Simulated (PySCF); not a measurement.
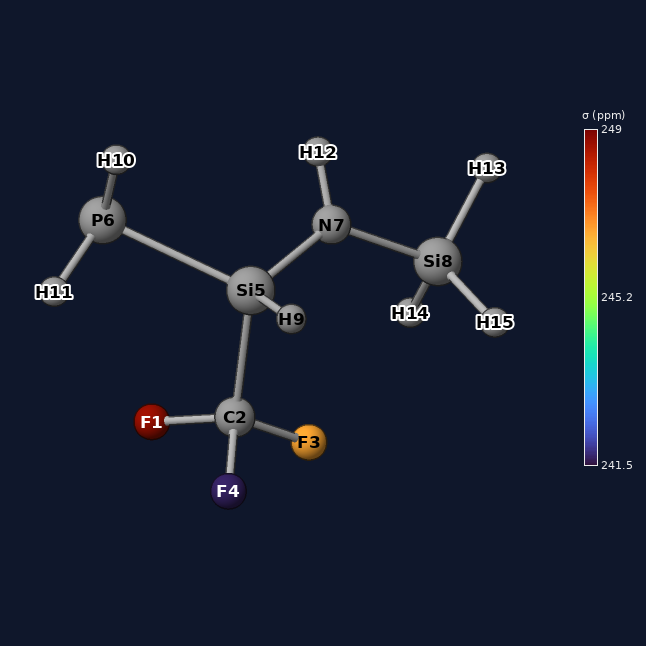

Atoms are coloured by their isotropic NMR shieldings (F only, the others grey). Geometry: an image of a reaction path computed with GFN2-xTB, not a minimum. Level of theory: GIAO PBE0/pcSseg-1 NMR shielding, non-relativistic, gas phase (PySCF 2.14.0).

Give the isotropic NMR shieldings of the F atoms atom by atom.

```json
{"atom": "F1", "σ (ppm)": "248.7"}
{"atom": "F3", "σ (ppm)": "246.7"}
{"atom": "F4", "σ (ppm)": "241.7"}
```

Time and hardware: the PBE0/pcSseg-1 NMR shielding run behind this (15 atoms in its input) took 22 s (wall time) on one thread of Intel Xeon Platinum 8581C, with a peak memory of 0.96 GiB. The host was shared, so the time is rough.
